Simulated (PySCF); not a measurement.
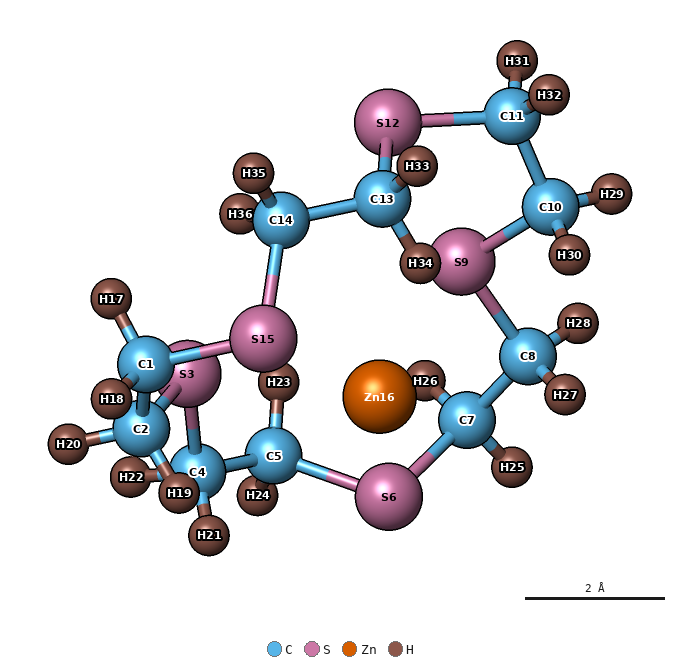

Fig. 1: The input geometry (ball-and-stick view, seen at a tilt; atoms are numbered from 1 in the order of the input). Sticks mark near contacts.

Run report: C10H20S5Zn (charge +2), NMR shielding calculation

- system: C10H20S5Zn, charge +2
- method: GIAO KT3/pcSseg-1 NMR shielding, non-relativistic, gas phase (PySCF 2.14.0)

The run did not end well. The geometry comes from this level: GFN2-xTB.

The input:
```
{"job": {"kind": "nmr", "basis": "pcSseg-1", "pop": false, "xc": "KT3", "scf": {"diis": false, "max_cycle": 56}}, "charge": 2, "multiplicity": 1}
C     -2.063312     3.283781     0.016791
C     -2.917306     2.038384     0.190682
S     -2.220568     0.578955    -0.691165
C     -3.208191    -0.815871    -0.019221
C     -2.424987    -2.120851    -0.062162
S     -1.417505    -2.434048     1.449440
C     -0.059887    -3.489268     0.798827
C      1.338064    -2.899059     0.890808
S      1.598987    -1.533966    -0.315876
C      3.269342    -0.941209     0.167786
C      3.756931     0.050190    -0.881603
S      2.402044     1.049301    -1.578645
C      1.945737     2.147591    -0.192849
C      0.694153     2.916308    -0.584437
S     -0.425364     3.227481     0.840087
Zn    -0.120580     0.266887     1.358719
H     -1.899434     3.511874    -1.035797
H     -2.584888     4.122820     0.482007
H     -3.039177     1.782219     1.244090
H     -3.895540     2.233717    -0.252276
H     -3.533225    -0.566244     0.990975
H     -4.085319    -0.902914    -0.663172
H     -1.766013    -2.150896    -0.930416
H     -3.128352    -2.953824    -0.111662
H     -0.092638    -4.390534     1.414934
H     -0.309496    -3.754228    -0.227674
H      1.557142    -2.536774     1.895481
H      2.051841    -3.680580     0.623558
H      3.932296    -1.805702     0.219262
H      3.204445    -0.484698     1.155519
H      4.159664    -0.470931    -1.750810
H      4.527262     0.705603    -0.476668
H      2.782182     2.802536     0.048737
H      1.742451     1.509386     0.689554
H      0.956623     3.893632    -0.992305
H      0.124841     2.357182    -1.328672
```

The first line tells a small driver script what to run in PySCF; the rest is the geometry in Å.

Hardware: 1 CPU thread, shared host.

Launch command:
```bash
OMP_NUM_THREADS=1 python <driver script> task.json out
```

The program's output:
```
final grid: 262892 points
cycle   1  E = -4190.2099334176  dE =  1.471e+00  |g| = 7.117e-01  |ddm| = 5.876e+00
cycle   2  E = -4188.7752678169  dE =  1.435e+00  |g| = 2.061e+00  |ddm| = 4.382e+00
cycle   3  E = -4110.3455417321  dE =  7.843e+01  |g| = 1.236e+01  |ddm| = 2.504e+01
cycle   4  E = -3386.4593356018  dE =  7.239e+02  |g| = 3.593e+01  |ddm| = 5.544e+01
cycle   5  E = -2341.1746331073  dE =  1.045e+03  |g| = 4.288e+01  |ddm| = 2.043e+02
cycle   6  E = -2389.1768238469  dE = -4.800e+01  |g| = 7.522e+01  |ddm| = 2.091e+02
cycle   7  E = -1398.3409591465  dE =  9.908e+02  |g| = 5.406e+01  |ddm| = 2.123e+02
cycle   8  E = -2327.0318646867  dE = -9.287e+02  |g| = 8.221e+01  |ddm| = 2.106e+02
cycle   9  E = -1425.3290767863  dE =  9.017e+02  |g| = 5.331e+01  |ddm| = 2.116e+02
cycle  10  E = -2326.1778480691  dE = -9.008e+02  |g| = 8.229e+01  |ddm| = 2.118e+02
cycle  11  E = -1425.2945727231  dE =  9.009e+02  |g| = 5.326e+01  |ddm| = 2.113e+02
cycle  12  E = -2326.1348520681  dE = -9.008e+02  |g| = 8.229e+01  |ddm| = 2.113e+02
cycle  13  E = -1425.2920378408  dE =  9.008e+02  |g| = 5.326e+01  |ddm| = 2.113e+02
cycle  14  E = -2326.1326178183  dE = -9.008e+02  |g| = 8.229e+01  |ddm| = 2.113e+02
cycle  15  E = -1425.2919608838  dE =  9.008e+02  |g| = 5.326e+01  |ddm| = 2.113e+02
cycle  16  E = -2326.1325115080  dE = -9.008e+02  |g| = 8.229e+01  |ddm| = 2.113e+02
cycle  17  E = -1425.2919418262  dE =  9.008e+02  |g| = 5.326e+01  |ddm| = 2.113e+02
cycle  18  E = -2326.1325163437  dE = -9.008e+02  |g| = 8.229e+01  |ddm| = 2.113e+02
cycle  19  E = -1425.2919608089  dE =  9.008e+02  |g| = 5.326e+01  |ddm| = 2.113e+02
cycle  20  E = -2326.1325238991  dE = -9.008e+02  |g| = 8.229e+01  |ddm| = 2.113e+02
cycle  21  E = -1425.2919546266  dE =  9.008e+02  |g| = 5.326e+01  |ddm| = 2.113e+02
cycle  22  E = -2326.1325254580  dE = -9.008e+02  |g| = 8.229e+01  |ddm| = 2.113e+02
cycle  23  E = -1425.2919452415  dE =  9.008e+02  |g| = 5.326e+01  |ddm| = 2.113e+02
cycle  24  E = -2326.1325223190  dE = -9.008e+02  |g| = 8.229e+01  |ddm| = 2.113e+02
cycle  25  E = -1425.2919532384  dE =  9.008e+02  |g| = 5.326e+01  |ddm| = 2.113e+02
cycle  26  E = -2326.1325223393  dE = -9.008e+02  |g| = 8.229e+01  |ddm| = 2.113e+02
cycle  27  E = -1425.2919488843  dE =  9.008e+02  |g| = 5.326e+01  |ddm| = 2.113e+02
cycle  28  E = -2326.1325130153  dE = -9.008e+02  |g| = 8.229e+01  |ddm| = 2.113e+02
cycle  29  E = -1425.2919552817  dE =  9.008e+02  |g| = 5.326e+01  |ddm| = 2.113e+02
cycle  30  E = -2326.1325150097  dE = -9.008e+02  |g| = 8.229e+01  |ddm| = 2.113e+02
cycle  31  E = -1425.2919467882  dE =  9.008e+02  |g| = 5.326e+01  |ddm| = 2.113e+02
cycle  32  E = -2326.1325104374  dE = -9.008e+02  |g| = 8.229e+01  |ddm| = 2.113e+02
cycle  33  E = -1425.2919661955  dE =  9.008e+02  |g| = 5.326e+01  |ddm| = 2.113e+02
cycle  34  E = -2326.1325194228  dE = -9.008e+02  |g| = 8.229e+01  |ddm| = 2.113e+02
cycle  35  E = -1425.2919528798  dE =  9.008e+02  |g| = 5.326e+01  |ddm| = 2.113e+02
cycle  36  E = -2326.1325168359  dE = -9.008e+02  |g| = 8.229e+01  |ddm| = 2.113e+02
cycle  37  E = -1425.2919462656  dE =  9.008e+02  |g| = 5.326e+01  |ddm| = 2.113e+02
cycle  38  E = -2326.1325156170  dE = -9.008e+02  |g| = 8.229e+01  |ddm| = 2.113e+02
cycle  39  E = -1425.2919557315  dE =  9.008e+02  |g| = 5.326e+01  |ddm| = 2.113e+02
cycle  40  E = -2326.1325206461  dE = -9.008e+02  |g| = 8.229e+01  |ddm| = 2.113e+02
cycle  41  E = -1425.2919465388  dE =  9.008e+02  |g| = 5.326e+01  |ddm| = 2.113e+02
cycle  42  E = -2326.1325157395  dE = -9.008e+02  |g| = 8.229e+01  |ddm| = 2.113e+02
cycle  43  E = -1425.2919392039  dE =  9.008e+02  |g| = 5.326e+01  |ddm| = 2.113e+02
cycle  44  E = -2326.1325191774  dE = -9.008e+02  |g| = 8.229e+01  |ddm| = 2.113e+02
cycle  45  E = -1425.2919547836  dE =  9.008e+02  |g| = 5.326e+01  |ddm| = 2.113e+02
cycle  46  E = -2326.1325213931  dE = -9.008e+02  |g| = 8.229e+01  |ddm| = 2.113e+02
cycle  47  E = -1425.2919533959  dE =  9.008e+02  |g| = 5.326e+01  |ddm| = 2.113e+02
cycle  48  E = -2326.1325123802  dE = -9.008e+02  |g| = 8.229e+01  |ddm| = 2.113e+02
cycle  49  E = -1425.2919426463  dE =  9.008e+02  |g| = 5.326e+01  |ddm| = 2.113e+02
cycle  50  E = -2326.1325120418  dE = -9.008e+02  |g| = 8.229e+01  |ddm| = 2.113e+02
cycle  51  E = -1425.2919547312  dE =  9.008e+02  |g| = 5.326e+01  |ddm| = 2.113e+02
cycle  52  E = -2326.1325197721  dE = -9.008e+02  |g| = 8.229e+01  |ddm| = 2.113e+02
cycle  53  E = -1425.2919599456  dE =  9.008e+02  |g| = 5.326e+01  |ddm| = 2.113e+02
cycle  54  E = -2326.1325131711  dE = -9.008e+02  |g| = 8.229e+01  |ddm| = 2.113e+02
cycle  55  E = -1425.2919631393  dE =  9.008e+02  |g| = 5.326e+01  |ddm| = 2.113e+02
cycle  56  E = -2326.1325201971  dE = -9.008e+02  |g| = 8.229e+01  |ddm| = 2.113e+02
SCF not converged, last energy = -2326.1325201971
```

What the run reported:

- outcome: not converged
- total energy: −2326.132520 hartree
- HOMO: −305.75 eV
- LUMO: −304.24 eV
- wall time: 86 s
- peak memory: 0.58 GiB

Some settings of this run were drawn to be unusual or wrong. The run did not converge. At least one of its steps failed, so the values that rest on that step are not results.

Hardware: one thread of Intel Xeon 6975P-C. The machine was shared with other jobs.
